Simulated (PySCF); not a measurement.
# C5H9O3P, a solvent cluster: NMR shifts, part 2 of 2

PySCF 2.14.0. Atoms count from 0, parts from 1.

## 5. NMR shieldings: 1400 fs

The job: settings as JSON, then the geometry in Å.

```
{"job": {"kind": "nmr", "xc": "PBE0", "basis": "pcSseg-1", "pop": false}, "charge": 0, "multiplicity": 1, "parts": [{"atoms": "0-11", "charge": 0, "multiplicity": 1}, {"atoms": "12-14", "charge": 0, "multiplicity": 1}, {"atoms": "15-17", "charge": 0, "multiplicity": 1}]}
C      1.070051     2.279450     2.643385
C     -0.249263     2.321140     2.327745
C     -1.043861     1.123934     2.346372
C     -2.383162     0.942334     2.198309
P     -2.807924    -0.786876     2.108988
C     -1.135799    -1.089160     2.354275
O     -0.376283    -0.008658     2.511395
H      1.534066     1.389078     2.950470
H      1.566879     3.232798     2.638784
H     -0.636747     3.217860     2.096061
H     -2.998614     1.777330     2.136680
H     -0.551828    -1.998806     2.346037
O     -2.337708    -2.757458    -0.320076
H     -2.897973    -3.522153    -0.505274
H     -1.696261    -3.043283     0.371188
O      1.075030    -1.768373    -2.953560
H      1.408292    -0.914582    -3.227686
H      0.481662    -1.567723    -2.264120
```

With the program's defaults for keys left out, this is: GIAO PBE0/pcSseg-1 NMR shielding, non-relativistic, gas phase.

The program printed:

```text
coarse grid: 15896 points
cycle   1  E = -761.9607510847  dE =  1.374e+00  |g| = 1.013e+00  |ddm| = 3.863e+00
cycle   2  E = -761.8266122492  dE =  1.341e-01  |g| = 1.345e+00  |ddm| = 1.391e+00
cycle   3  E = -762.1479900696  dE = -3.214e-01  |g| = 9.692e-02  |ddm| = 8.426e-01
cycle   4  E = -762.1494071590  dE = -1.417e-03  |g| = 5.393e-02  |ddm| = 1.037e-01
cycle   5  E = -762.1499712278  dE = -5.641e-04  |g| = 1.352e-02  |ddm| = 4.388e-02
cycle   6  E = -762.1500067125  dE = -3.548e-05  |g| = 5.189e-03  |ddm| = 1.408e-02
cycle   7  E = -762.1500125393  dE = -5.827e-06  |g| = 1.620e-03  |ddm| = 5.046e-03
final grid: 149944 points
cycle   8  E = -762.2327255577  dE = -3.586e-05  |g| = 1.199e-02  |ddm| = 3.259e-02
cycle   9  E = -762.2326884431  dE =  3.711e-05  |g| = 1.854e-02  |ddm| = 2.032e-02
cycle  10  E = -762.2327515064  dE = -6.306e-05  |g| = 2.341e-03  |ddm| = 1.330e-02
cycle  11  E = -762.2327528834  dE = -1.377e-06  |g| = 4.637e-04  |ddm| = 2.537e-03
cycle  12  E = -762.2327529375  dE = -5.403e-08  |g| = 1.924e-04  |ddm| = 6.743e-04
cycle  13  E = -762.2327529468  dE = -9.340e-09  |g| = 5.941e-05  |ddm| = 2.091e-04
cycle  14  E = -762.2327529477  dE = -9.193e-10  |g| = 1.560e-05  |ddm| = 6.326e-05
converged SCF energy = -762.2327529477

GIAO shielding tensors (ppm)
atom      isotropic    diamagn.    paramagn.     s11        s22        s33       span
  0 C       56.400     252.969    -196.569    -67.552     64.475    172.276    239.828
  1 C       48.821     255.684    -206.863    -82.052     67.919    160.595    242.647
  2 C       23.183     256.619    -233.435    -63.150     31.749    100.950    164.100
  3 C       59.039     263.917    -204.878    -39.638     57.624    159.133    198.771
  4 P      166.704     966.791    -800.087    -71.056    117.790    453.377    524.433
  5 C        3.734     259.748    -256.014   -138.904     46.172    103.934    242.837
  6 O       -4.214     404.918    -409.132   -214.105    -44.660    246.123    460.228
  7 H       25.117      33.093      -7.976     21.334     23.386     30.631      9.297
  8 H       25.781      28.342      -2.561     22.695     24.913     29.735      7.040
  9 H       25.621      34.504      -8.882     21.968     24.297     30.600      8.632
 10 H       25.329      34.121      -8.792     23.493     24.220     28.275      4.782
 11 H       23.127      33.003      -9.876     21.065     21.659     26.658      5.592
 12 O      301.314     387.983     -86.669    255.234    303.441    345.268     90.034
 13 H       30.041      29.088       0.953     23.173     23.706     43.243     20.071
 14 H       30.759      31.107      -0.347     24.065     27.471     40.743     16.677
 15 O      344.822     385.403     -40.581    322.692    344.291    367.482     44.790
 16 H       31.493      33.501      -2.008     23.512     26.278     44.689     21.177
 17 H       32.035      36.842      -4.807     23.413     25.040     47.652     24.239
```

Run time: 27 s. Hardware: 1 thread of Arm Neoverse V2, shared host; peak memory 0.95 GiB.

In short: δ C5 183.2, C2 163.7, C1 138.1, C0 130.5, H11 8.59, H7 6.60 ppm.

## 6. NMR shieldings: 1700 fs

The job: settings as JSON, then the geometry in Å.

```
{"job": {"kind": "nmr", "xc": "PBE0", "basis": "pcSseg-1", "pop": false}, "charge": 0, "multiplicity": 1, "parts": [{"atoms": "0-11", "charge": 0, "multiplicity": 1}, {"atoms": "12-14", "charge": 0, "multiplicity": 1}, {"atoms": "15-17", "charge": 0, "multiplicity": 1}]}
C      0.310603     2.822031     4.122101
C     -0.723954     2.361510     3.427206
C     -0.983478     0.972042     3.094795
C     -2.179079     0.529671     2.560621
P     -2.056285    -1.186244     2.130236
C     -0.438693    -1.161947     2.567255
O     -0.000243     0.047763     3.010464
H      1.106747     2.276363     4.534834
H      0.356724     3.825899     4.399756
H     -1.449838     3.070360     3.039410
H     -3.048140     1.157984     2.401765
H      0.245137    -1.991109     2.532843
O     -2.304234    -2.991308    -0.132433
H     -1.344226    -3.015089    -0.095403
H     -2.521126    -3.764755     0.407422
O      1.318418    -3.352150    -2.984375
H      1.294933    -3.991292    -3.719878
H      1.369183    -2.477681    -3.439640
```

Method: GIAO PBE0/pcSseg-1 NMR shielding, non-relativistic, gas phase.

The program printed:

```text
coarse grid: 15896 points
cycle   1  E = -761.9563932657  dE =  1.249e+00  |g| = 1.012e+00  |ddm| = 3.862e+00
cycle   2  E = -761.8071681879  dE =  1.492e-01  |g| = 1.374e+00  |ddm| = 1.397e+00
cycle   3  E = -762.1460222766  dE = -3.389e-01  |g| = 9.423e-02  |ddm| = 8.473e-01
cycle   4  E = -762.1474175877  dE = -1.395e-03  |g| = 5.217e-02  |ddm| = 1.030e-01
cycle   5  E = -762.1479276783  dE = -5.101e-04  |g| = 1.599e-02  |ddm| = 4.315e-02
cycle   6  E = -762.1479717747  dE = -4.410e-05  |g| = 6.110e-03  |ddm| = 1.633e-02
cycle   7  E = -762.1479798150  dE = -8.040e-06  |g| = 2.394e-03  |ddm| = 7.531e-03
final grid: 149944 points
cycle   8  E = -762.2310965501  dE = -3.361e-05  |g| = 1.210e-02  |ddm| = 2.814e-02
cycle   9  E = -762.2310550258  dE =  4.152e-05  |g| = 1.800e-02  |ddm| = 2.414e-02
cycle  10  E = -762.2311278201  dE = -7.279e-05  |g| = 1.868e-03  |ddm| = 1.601e-02
cycle  11  E = -762.2311287423  dE = -9.221e-07  |g| = 5.406e-04  |ddm| = 2.209e-03
cycle  12  E = -762.2311288007  dE = -5.844e-08  |g| = 2.043e-04  |ddm| = 5.542e-04
cycle  13  E = -762.2311288098  dE = -9.086e-09  |g| = 5.764e-05  |ddm| = 2.322e-04
cycle  14  E = -762.2311288107  dE = -8.681e-10  |g| = 1.569e-05  |ddm| = 7.351e-05
converged SCF energy = -762.2311288107

GIAO shielding tensors (ppm)
atom      isotropic    diamagn.    paramagn.     s11        s22        s33       span
  0 C       66.541     245.763    -179.222    -37.427     58.676    178.375    215.802
  1 C       52.438     254.288    -201.850    -63.596     72.865    148.045    211.641
  2 C       16.682     261.185    -244.503    -74.214     25.206     99.054    173.268
  3 C       46.475     268.744    -222.268    -58.615     52.639    145.402    204.017
  4 P      161.962     969.778    -807.817    -87.792    105.323    468.354    556.146
  5 C        6.001     260.261    -254.260   -136.600     56.232     98.372    234.972
  6 O      -11.343     401.165    -412.509   -224.548    -34.449    224.968    449.516
  7 H       26.261      30.639      -4.378     23.714     24.835     30.235      6.521
  8 H       26.950      26.111       0.839     24.781     26.022     30.047      5.266
  9 H       24.547      29.848      -5.301     21.309     23.447     28.884      7.575
 10 H       24.155      34.307     -10.153     22.369     22.740     27.355      4.986
 11 H       22.775      33.304     -10.530     20.748     21.128     26.449      5.701
 12 O      287.246     386.358     -99.111    249.498    294.417    317.825     68.327
 13 H       31.298      33.752      -2.454     25.531     26.881     41.484     15.953
 14 H       30.701      29.648       1.053     25.024     26.298     40.781     15.757
 15 O      324.948     386.189     -61.241    303.811    324.602    346.429     42.618
 16 H       30.410      28.091       2.320     23.204     24.922     43.105     19.901
 17 H       30.099      31.236      -1.137     22.866     25.588     41.842     18.976
```

Wall time 26 s (1 thread of Arm Neoverse V2, shared host); peak memory 0.94 GiB.

In short: δ C5 180.9, C2 170.2, C3 140.4, C1 134.5, H11 8.94, H10 7.56 ppm.

## 7. Shielding tensors: 2000 fs

The job: settings as JSON, then the geometry in Å.

```
{"job": {"kind": "nmr", "xc": "PBE0", "basis": "pcSseg-1", "pop": false}, "charge": 0, "multiplicity": 1, "parts": [{"atoms": "0-11", "charge": 0, "multiplicity": 1}, {"atoms": "12-14", "charge": 0, "multiplicity": 1}, {"atoms": "15-17", "charge": 0, "multiplicity": 1}]}
C      1.387134     2.612452     4.199170
C      0.480012     2.415582     3.207703
C     -0.139139     1.114241     2.967408
C     -1.058412     0.622546     2.045822
P     -1.360381    -1.141915     2.199707
C     -0.293343    -1.061378     3.554495
O      0.283921     0.176320     3.808620
H      1.915809     1.809545     4.641820
H      1.585378     3.590231     4.532759
H      0.079266     3.233065     2.648307
H     -1.444735     1.129201     1.229712
H     -0.021033    -1.864943     4.173005
O      0.203589    -4.686987     0.081568
H      1.047714    -4.311440     0.029073
H     -0.205390    -3.855755     0.279248
O     -0.192654    -3.586688    -3.023275
H      0.249681    -4.277680    -2.559649
H     -0.227073    -2.880748    -2.420066
```

With the program's defaults for keys left out, this is: GIAO PBE0/pcSseg-1 NMR shielding, non-relativistic, gas phase.

The program printed:

```text
coarse grid: 15896 points
cycle   1  E = -761.9557628826  dE =  1.233e+00  |g| = 1.019e+00  |ddm| = 3.844e+00
cycle   2  E = -761.8182372304  dE =  1.375e-01  |g| = 1.353e+00  |ddm| = 1.316e+00
cycle   3  E = -762.1417039727  dE = -3.235e-01  |g| = 1.238e-01  |ddm| = 8.051e-01
cycle   4  E = -762.1436847162  dE = -1.981e-03  |g| = 7.720e-02  |ddm| = 1.405e-01
cycle   5  E = -762.1447991244  dE = -1.114e-03  |g| = 1.699e-02  |ddm| = 6.768e-02
cycle   6  E = -762.1448549542  dE = -5.583e-05  |g| = 8.805e-03  |ddm| = 2.348e-02
cycle   7  E = -762.1448758352  dE = -2.088e-05  |g| = 1.969e-03  |ddm| = 9.100e-03
cycle   8  E = -762.1448767247  dE = -8.895e-07  |g| = 6.133e-04  |ddm| = 1.990e-03
final grid: 149944 points
cycle   9  E = -762.2291671103  dE = -4.183e-05  |g| = 1.137e-02  |ddm| = 2.990e-02
cycle  10  E = -762.2291368059  dE =  3.030e-05  |g| = 1.706e-02  |ddm| = 1.917e-02
cycle  11  E = -762.2291923723  dE = -5.557e-05  |g| = 1.780e-03  |ddm| = 1.189e-02
cycle  12  E = -762.2291930656  dE = -6.933e-07  |g| = 4.262e-04  |ddm| = 1.725e-03
cycle  13  E = -762.2291931066  dE = -4.106e-08  |g| = 2.097e-04  |ddm| = 6.497e-04
cycle  14  E = -762.2291931176  dE = -1.094e-08  |g| = 7.113e-05  |ddm| = 2.462e-04
cycle  15  E = -762.2291931189  dE = -1.307e-09  |g| = 2.041e-05  |ddm| = 7.816e-05
cycle  16  E = -762.2291931190  dE = -1.039e-10  |g| = 4.588e-06  |ddm| = 2.396e-05
converged SCF energy = -762.2291931190

GIAO shielding tensors (ppm)
atom      isotropic    diamagn.    paramagn.     s11        s22        s33       span
  0 C       57.102     249.943    -192.841    -58.169     53.946    175.529    233.698
  1 C       49.631     251.009    -201.378    -67.554     60.924    155.524    223.078
  2 C       19.664     260.888    -241.223    -65.256     22.892    101.358    166.613
  3 C       55.038     264.047    -209.010    -36.300     47.431    153.982    190.281
  4 P      167.173     968.973    -801.800    -84.984     90.207    496.297    581.281
  5 C      -15.233     265.093    -280.326   -171.751     34.427     91.625    263.376
  6 O      -33.230     399.394    -432.624   -253.355    -61.509    215.173    468.527
  7 H       25.162      31.038      -5.876     21.592     23.861     30.032      8.440
  8 H       26.059      26.316      -0.258     23.359     25.363     29.454      6.095
  9 H       24.826      30.546      -5.719     22.333     23.544     28.602      6.269
 10 H       25.178      37.737     -12.558     23.070     23.747     28.719      5.649
 11 H       22.635      32.521      -9.887     19.580     21.262     27.063      7.483
 12 O      348.012     392.567     -44.555    328.002    344.545    371.489     43.487
 13 H       33.110      37.353      -4.242     25.603     27.651     46.077     20.473
 14 H       32.174      38.526      -6.352     24.500     24.772     47.250     22.749
 15 O      344.223     386.017     -41.794    312.281    350.813    369.575     57.294
 16 H       31.409      32.168      -0.759     22.445     26.851     44.931     22.485
 17 H       32.656      38.476      -5.820     24.014     27.446     46.507     22.493
```

It took 28 s on 1 thread of Arm Neoverse V2, shared host; peak memory 0.96 GiB.

In short: δ C5 202.2, C2 167.3, C1 137.3, C3 131.9, H11 9.08, H9 6.89 ppm.

## 8. Side by side: NMR shifts

Shifts (ppm) of some atoms, chosen among heavy atoms and hydrogens apart, with basis size and wall time:

| frame | C5 | H17 | H14 | P4 | O6 | O12 | O15 | functions | time |
| --- | --- | --- | --- | --- | --- | --- | --- | --- | --- |
| 500 fs | 199.2 | 5.91 | 2.12 | 162.0 | 359.2 | 63.2 | 6.6 | 205 | 42 s |
| 800 fs | 179.7 | 1.93 | -1.16 | 153.2 | 326.1 | -3.2 | 19.9 | 205 | 28 s |
| 1100 fs | 190.1 | -1.08 | 1.95 | 116.9 | 353.7 | 21.4 | -6.3 | 205 | 27 s |
| 1400 fs | 183.2 | -0.32 | 0.96 | 151.7 | 340.3 | 34.8 | -8.7 | 205 | 27 s |
| 1700 fs | 180.9 | 1.62 | 1.02 | 156.4 | 347.4 | 48.8 | 11.1 | 205 | 26 s |
| 2000 fs | 202.2 | -0.94 | -0.46 | 151.2 | 369.3 | -11.9 | -8.1 | 205 | 28 s |

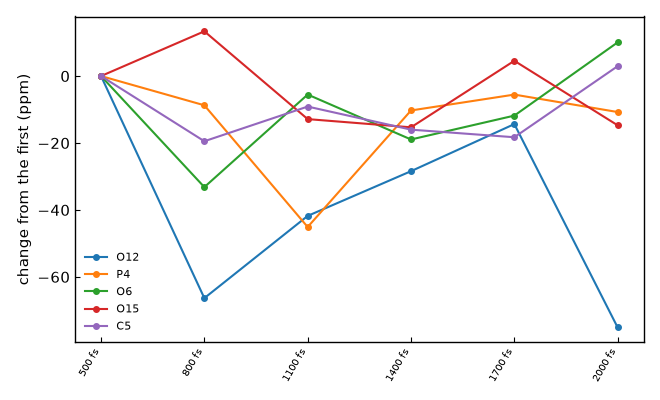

How five of the tabulated atoms move from run to run.

## 9. Results

This closing draws on all 2 parts.

| quantity | value |
| --- | --- |
| 13C shifts against TMS (PBE0/pcSseg-1, 500 fs) | 199.2, 166.5, 139.6, 130.7, 117.7 ppm |
| 1H shifts against TMS (PBE0/pcSseg-1, 500 fs) | 9.15, 6.79, 6.59, 6.05, 5.91, 5.86, 2.12, 0.84, -0.26 ppm |
| 31P shifts against H3PO4 (PBE0/pcSseg-1, 500 fs) | 162.0 ppm |
| 17O shifts against H2O (PBE0/pcSseg-1, 500 fs) | 359.2, 63.2, 6.6 ppm |
| range of the shift of O12 | -11.9 to 63.2 ppm |

**Reading.** Shifts at one fixed geometry are not the observed spectrum, which averages over the motion. In the first frame run (500 fs): The widest tensor belongs to P4: span 561 ppm, with a paramagnetic part of -813 ppm. NICS(1)zz of -26 ppm above the planar ring from C2 marks a diatropic (aromatic) ring current. In ppm, O12 moves most: its shift spreads over 75.1 ppm, from -11.9 (2000 fs) to 63.2 (500 fs).
